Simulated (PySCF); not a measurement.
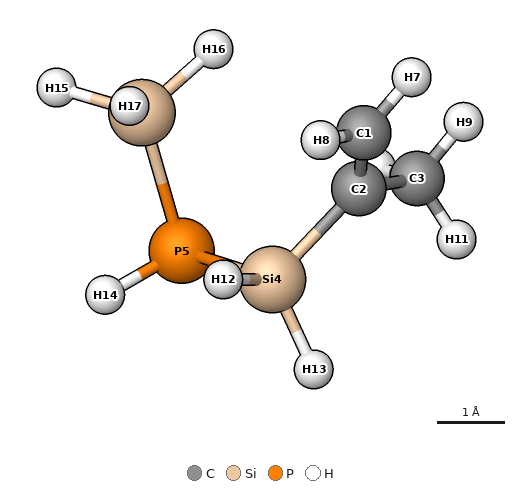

**Figure 1.** The structure as given in the input (ball-and-stick view, seen at a tilt; atoms are numbered from 1 in the order of the input). Bond lengths as drawn: C–C 1.34 to 1.50 Å, C–H 1.09 to 1.10 Å, C–Si 1.88 Å, H–P 1.43 Å, H–Si 1.49 to 1.50 Å and P–Si 2.26 to 2.27 Å.

# Two runs on C3H11PSi2

System: C3H11PSi2, SMILES C=C(C)[SiH2]P[SiH3].
Method of run 1: TDDFT CAM-B3LYP/def2-SVPD, vertical, gas phase, core orbitals frozen in the response (PySCF 2.14.0).

The geometry comes from this level: PBE0-D3(BJ)/def2-SVP. Text and figures count atoms from 1; the logs count them from 0 in places.

## Input file, run 1
```
{"job": {"kind": "uv", "xc": "CAM-B3LYP", "basis": "def2-SVPD", "ip": true}, "charge": 0, "multiplicity": 1}
C     -1.599396    -0.023539     1.236234
C     -1.320137    -0.502117     0.014604
C     -1.319744    -1.970580    -0.298069
Si    -0.824014     0.691456    -1.347327
P      1.290076     0.116957    -1.943715
Si     2.159532     0.404694     0.125585
H     -1.853981    -0.693343     2.067215
H     -1.585888     1.047965     1.458679
H     -1.591961    -2.575289     0.580526
H     -0.325747    -2.300286    -0.646278
H     -2.025510    -2.205479    -1.111908
H     -0.915945     2.096383    -0.845021
H     -1.693073     0.538520    -2.555777
H      1.652140     1.414903    -2.418462
H      3.635810     0.593216    -0.010709
H      1.898707    -0.841210     0.904750
H      1.587545     1.571763     0.867175
```

The first line tells a small driver script what to run in PySCF; the rest is the geometry in Å.

Hardware: 1 CPU thread, shared host.

## Output (run 1)
```
coarse grid: 14952 points
cycle   1  E = -1040.6680159995  dE =  1.400e-01  |g| = 2.820e-01  |ddm| = 5.307e+00
cycle   2  E = -1040.6842660638  dE = -1.625e-02  |g| = 1.958e-01  |ddm| = 9.663e-01
cycle   3  E = -1040.6952864469  dE = -1.102e-02  |g| = 3.476e-02  |ddm| = 4.572e-01
cycle   4  E = -1040.6956553571  dE = -3.689e-04  |g| = 1.355e-02  |ddm| = 1.076e-01
cycle   5  E = -1040.6957046405  dE = -4.928e-05  |g| = 4.765e-03  |ddm| = 3.092e-02
cycle   6  E = -1040.6957106998  dE = -6.059e-06  |g| = 9.915e-04  |ddm| = 7.993e-03
final grid: 128496 points
cycle   7  E = -1040.8323162973  dE = -1.885e-05  |g| = 2.642e-03  |ddm| = 6.160e-02
cycle   8  E = -1040.8323168010  dE = -5.037e-07  |g| = 2.393e-03  |ddm| = 1.030e-02
cycle   9  E = -1040.8323183367  dE = -1.536e-06  |g| = 1.836e-04  |ddm| = 3.982e-03
cycle  10  E = -1040.8323183424  dE = -5.696e-09  |g| = 1.659e-04  |ddm| = 6.806e-04
cycle  11  E = -1040.8323183496  dE = -7.276e-09  |g| = 2.198e-05  |ddm| = 2.881e-04
cycle  12  E = -1040.8323183498  dE = -1.796e-10  |g| = 7.894e-06  |ddm| = 6.206e-05
converged SCF energy = -1040.8323183498

Static polarisability (au): isotropic 120.509, principal 106.619 123.863 131.044

Singlet excitations
state   eV       nm        f      main configurations
  1   6.0839    203.8   0.00512   H->L+1 0.54, H->L 0.23
  2   6.2774    197.5   0.15135   H->L 0.56, H->L+3 0.20, H->L+1 0.13
  3   6.5056    190.6   0.06952   H->L+2 0.57, H->L+3 0.16
  4   6.5943    188.0   0.02339   H->L+3 0.46, H->L+2 0.20
  5   6.7610    183.4   0.12460   H-1->L 0.48, H-3->L 0.29
  6   6.9083    179.5   0.01654   H-3->L 0.29, H-1->L 0.29
  7   7.0023    177.1   0.05827   H-1->L+1 0.42, H->L+4 0.18, H-1->L 0.10
  8   7.0613    175.6   0.00080   H->L+5 0.36, H->L+4 0.20, H-1->L+1 0.17
  9   7.2980    169.9   0.02767   H->L+6 0.41, H->L+4 0.18, H->L+5 0.09
 10   7.4047    167.4   0.01529   H-1->L+3 0.48, H-2->L+1 0.14

Triplet excitations (Tamm-Dancoff, eV): 4.1304 5.4129 5.6154 5.8990
Vertical ionisation energy (delta-SCF) = 9.0482 eV
```

Run 2 used a changed input.

## The two runs side by side

```tsv
quantity	run 1	run 2
outcome	converged	converged
total energy (hartree)	−1040.832318	−1040.850573
HOMO (eV)	−8.41	−8.97
LUMO (eV)	0.58	1.25
dipole moment (D)	0.85	0.93
lowest excitation (eV)	6.08	6.14
SCF iterations	12	13
strongest computed line (eV)	6.28	6.32
basis functions	220	220
wall time (shared host)	2.6 min	2.4 min
```

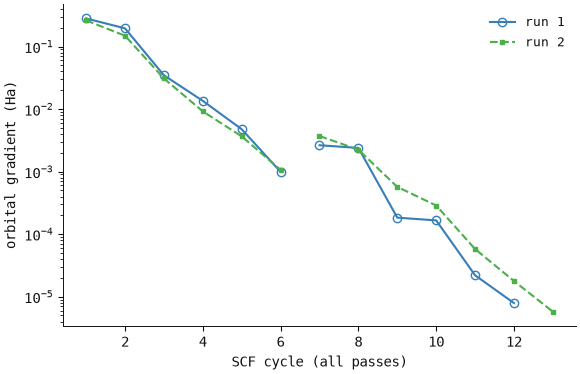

**Figure 2.** Convergence of the two runs: orbital gradient against the SCF cycle. A break in a curve parts two SCF passes (coarse and final grid). Run 1 takes 12 cycles in all, and run 2 takes 13.

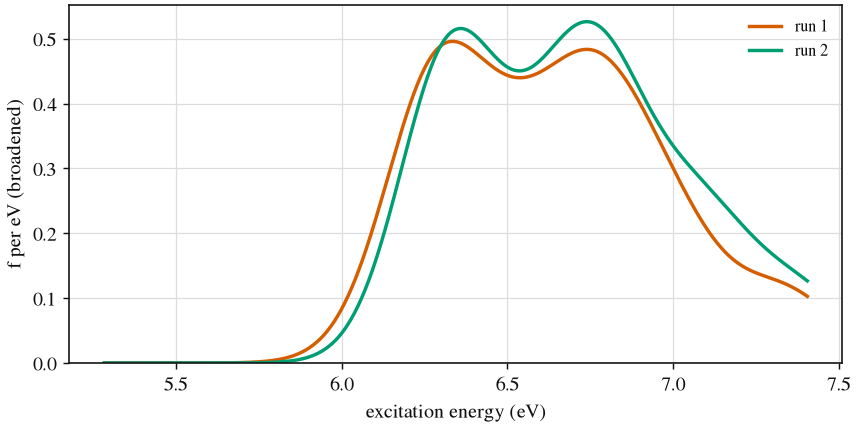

**Figure 3.** Absorption of the two runs from their computed states, each broadened by a Gaussian of 0.35 eV full width; the range ends where the shorter list of states ends.

Which change of the input explains these differences?

The change (lines with − go, lines with + come):
```diff
-"xc": "CAM-B3LYP"
+"xc": "wB97X-D"
```

The total energies belong to different methods, so their difference says nothing on which is more stable or more accurate. The HOMO goes from −8.41 to −8.97 eV. The LUMO goes from 0.58 to 1.25 eV. The dipole moment goes from 0.85 to 0.93 D. The lowest excitation goes from 6.08 to 6.14 eV. The strongest computed line goes from 6.28 to 6.32 eV (the strongest in each run, whichever transition that is). The functional changes from CAM-B3LYP to wB97X-D. The SCF takes 13 iterations against 12.

## Output (run 2)
```
coarse grid: 14952 points
cycle   1  E = -1040.6886613305  dE =  1.444e-01  |g| = 2.622e-01  |ddm| = 5.071e+00
cycle   2  E = -1040.7076149304  dE = -1.895e-02  |g| = 1.491e-01  |ddm| = 9.199e-01
cycle   3  E = -1040.7142323597  dE = -6.617e-03  |g| = 3.092e-02  |ddm| = 3.950e-01
cycle   4  E = -1040.7145951467  dE = -3.628e-04  |g| = 9.191e-03  |ddm| = 1.227e-01
cycle   5  E = -1040.7146221751  dE = -2.703e-05  |g| = 3.666e-03  |ddm| = 2.814e-02
cycle   6  E = -1040.7146264439  dE = -4.269e-06  |g| = 1.068e-03  |ddm| = 9.577e-03
final grid: 128496 points
cycle   7  E = -1040.8505681485  dE = -9.322e-05  |g| = 3.711e-03  |ddm| = 1.503e-01
cycle   8  E = -1040.8505716612  dE = -3.513e-06  |g| = 2.243e-03  |ddm| = 1.992e-02
cycle   9  E = -1040.8505730323  dE = -1.371e-06  |g| = 5.694e-04  |ddm| = 5.402e-03
cycle  10  E = -1040.8505731423  dE = -1.100e-07  |g| = 2.871e-04  |ddm| = 2.045e-03
cycle  11  E = -1040.8505731668  dE = -2.455e-08  |g| = 5.780e-05  |ddm| = 6.411e-04
cycle  12  E = -1040.8505731689  dE = -2.030e-09  |g| = 1.777e-05  |ddm| = 2.744e-04
cycle  13  E = -1040.8505731691  dE = -1.987e-10  |g| = 5.753e-06  |ddm| = 8.065e-05
converged SCF energy = -1040.8505731691

Static polarisability (au): isotropic 120.684, principal 106.627 124.168 131.258

Singlet excitations
state   eV       nm        f      main configurations
  1   6.1394    201.9   0.00145   H->L+1 0.64, H->L 0.16, H->L+6 0.09
  2   6.3234    196.1   0.17234   H->L 0.63, H->L+3 0.14, H->L+1 0.11
  3   6.5788    188.5   0.05843   H->L+2 0.57, H->L+3 0.15
  4   6.6809    185.6   0.02051   H->L+3 0.48, H->L+2 0.18, H-3->L 0.09
  5   6.7732    183.1   0.12922   H-1->L 0.42, H-3->L 0.32
  6   6.9246    179.0   0.02352   H-1->L 0.35, H-3->L 0.24
  7   7.0806    175.1   0.04546   H->L+4 0.33, H->L+5 0.27, H-1->L+1 0.14
  8   7.1158    174.2   0.02677   H-1->L+1 0.46, H->L+5 0.20, H-1->L 0.08
  9   7.3639    168.4   0.03253   H->L+4 0.34, H->L+5 0.22, H->L+6 0.12
 10   7.4923    165.5   0.00883   H-1->L+3 0.47, H-2->L+1 0.15, H-1->L+4 0.08

Triplet excitations (Tamm-Dancoff, eV): 4.2401 5.5247 5.7436 6.0039
Vertical ionisation energy (delta-SCF) = 9.0507 eV
```
